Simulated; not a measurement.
## Electronic structure of CH2OSTe in real space

Input file:

```
crystal:
  periodic: [false, false, false]
  atoms:
    - {symbol: O, position_ang: [1.293014, -0.350143, -0.865228]}
    - {symbol: C, position_ang: [0.359018, -0.366023, 0.088304]}
    - {symbol: S, position_ang: [0.422342, -1.395130, 1.321802]}
    - {symbol: Te, position_ang: [-1.178314, 1.091491, -0.211832]}
    - {symbol: H, position_ang: [1.120115, 0.320550, -1.537522]}
    - {symbol: H, position_ang: [-1.974076, 0.635255, 1.158375]}
basis:
  gaussian: {orbitals: def2-TZVPP}
hamiltonian: {xc: pbe0, dispersion: d4}
output: {orbitals: {seedname: orbitals}}
```

Launched as:

```sh
dft run in.yaml --threads 2 --pin off --events-out ev --progress --plain --max-ram 4352MiB
```

Geometry: PBE0-D4/def2-TZVP; core potentials replace the inner electrons of Te.

Level of theory: RKS PBE0-D4/def2-TZVPP.

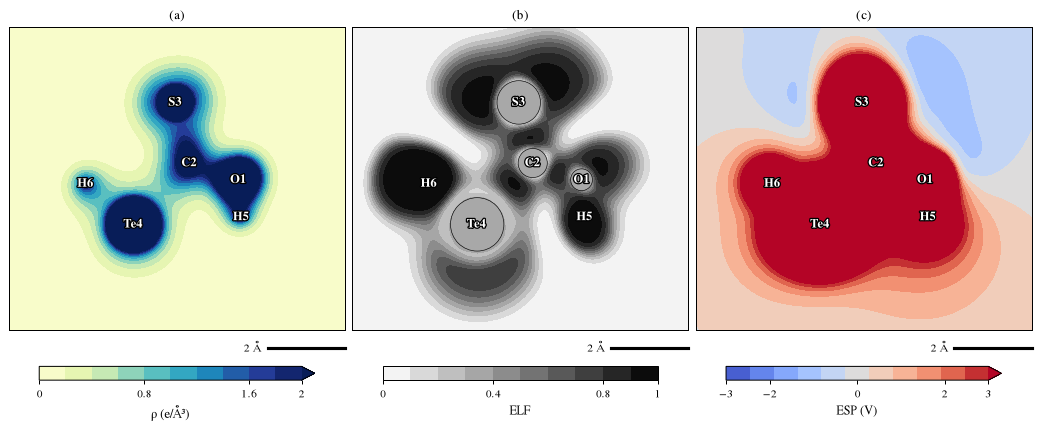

Figure 1. (a) electron density; (b) ELF; (c) electrostatic potential on the molecular plane. Grey discs cover the atomic cores in the ELF map.

> Interpret the plot.

The section cuts through O, C, S, Te and H sites.
C–O (1.33 Å): ρ at the midpoint is about 2.5 e/Å³; the ELF peaks at about 0.90 between the atoms: a shared but strongly polarised pair.
C–S (1.61 Å): the density is about 1.7 e/Å³ at the midpoint; the ELF peaks at about 0.90 between the atoms (a covalent bond).
C–Te (2.14 Å): ρ is about 0.8 e/Å³ halfway; the ELF peaks at about 0.90 between the atoms (a shared electron pair).
O–H (0.97 Å): ρ at the midpoint is about 3.8 e/Å³; the ELF climbs to about 1 towards the hydrogen, as it does in any bond to H: a covalent bond by its length.
Te–H (1.65 Å): the density is about 1.3 e/Å³ at the midpoint; the ELF climbs to about 1 towards the hydrogen.
The ELF also peaks beside Te4, O1 and S3, away from the bonds: lone-pair regions.
In this plane, outside the dense part of the molecule, the potential is most negative (−1.2 V) near S3.

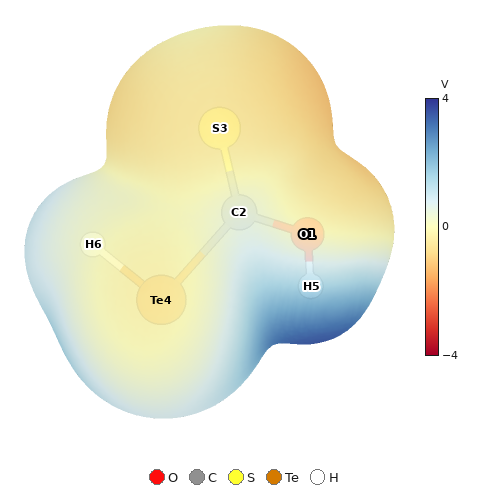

Figure 2. The electrostatic potential painted on the density surface at 0.002 e/bohr³, seen at a tilt; the colour scale runs from red (negative) to blue (positive).

> Which sites attract a positive test charge, and which a negative one?

A positive charge is drawn to the negative regions and a negative charge to the positive ones. The most negative region (about −1.2 V, or −28 kcal/mol for a unit charge) lies over S3, the most positive (about +3.4 V, or +78 kcal/mol for a unit charge) over H5.

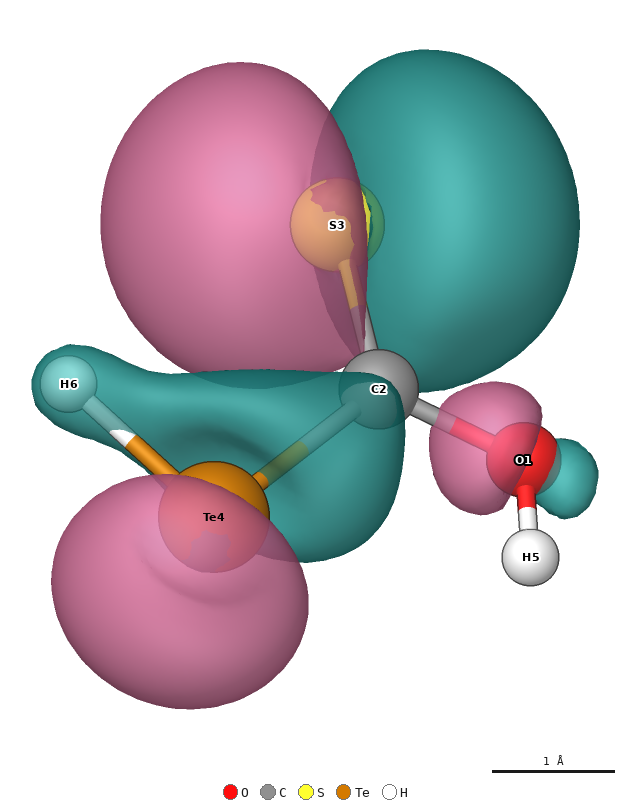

Figure 3. The HOMO at ±0.08 Å⁻³ᐟ² (teal and pink are the two phases), seen at a tilt.

> Describe this orbital and give its energy.

It lies mainly on S3 (about 75 %), Te4 (about 15 %) and C2 (about 5 %); it is symmetric in the molecular plane (an in-plane orbital: σ, lone-pair or in-plane π type); largely a lone pair of S3. Its energy is −6.69 eV.

The PBE0-D4/def2-TZVPP single point behind this (6 atoms in its input) took 3.6 s on 2 threads of Arm Neoverse V1. The host was shared, so the time is rough. The program was a development build.
